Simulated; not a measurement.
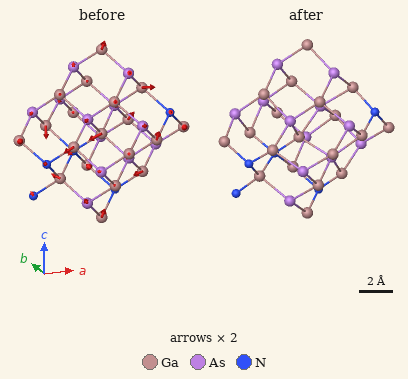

The structure of a crystal of Ga32As24N8 (a generated structure, set up in P1) before (left) and after (right) a relaxation, at one scale. The red arrows give the displacements, 2 times their true length.

The picture is a ball-and-stick view of the atoms within 5.8 Å of the atom that moves most (axes of the cell of the calculation (origin shifted)), seen slightly off an axis.

Theory: DFT, PBEsol, PAW, plane waves. Set-up: plane-wave cutoff 420 eV; k-point mesh 1 × 1 × 1; mesh shifted by (0.5, 0.5, 0.5); no spin polarisation; cell relaxed at fixed shape; force threshold 0.03 eV/Å; at most 80 steps.

Question: Summarise the run.

Answer: A Ga atom moves most: 0.51 Å roughly along [−1 1 −1]. By element the largest moves are Ga 0.51 Å, N 0.23 Å, As 0.23 Å. The cell stays as it was. Near-neighbour distances that change, for instance: Ga–N 2.323 → 1.969 Å, Ga–N 2.369 → 2.046 Å, Ga–N 2.345 → 2.030 Å, Ga–N 2.288 → 2.001 Å. Bond angles that change, for instance: As–Ga–As 111.9° → 93.1°, Ga–As–Ga 108.4° → 127.0°, As–Ga–N 108.8° → 125.4°. The space group stays P1 (No. 1). Over 7 geometry steps the energy falls by 15.812 eV per cell of the calculation. Largest force component: 4.2 eV/Å at the start, 0.0097 eV/Å at the end. Pressure: 4.46 GPa at the start and 0.01 GPa at the end.

Run time: the run behind this (64 atoms in its input) needed 12 s of wall time on one NVIDIA GB300 GPU, with 8 threads of Arm Neoverse V2. The host was shared, and the program was a development build.
